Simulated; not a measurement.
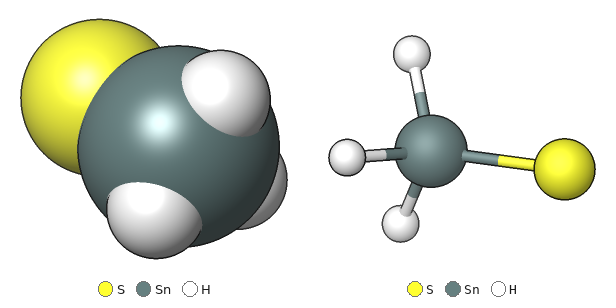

Both panels show the same species.

The species has charge −1 and is a spin singlet. Computed geometry: PBE0-D4/def2-TZVPD optimisation. No frequency run is at hand to confirm it as a minimum.

What does the picture show?

Formula H3SSn(-). SMILES: `[S-][SnH3]`. The point group is C3v. Coordination: 1 Sn tetrahedral.

Timing: a run of the PBE0-D4/def2-TZVPD relaxation behind this (5 atoms in its input) took 12 s (wall time) on 2 threads of Intel Xeon Platinum 8375C. The host was shared with other jobs. The program was a development build.
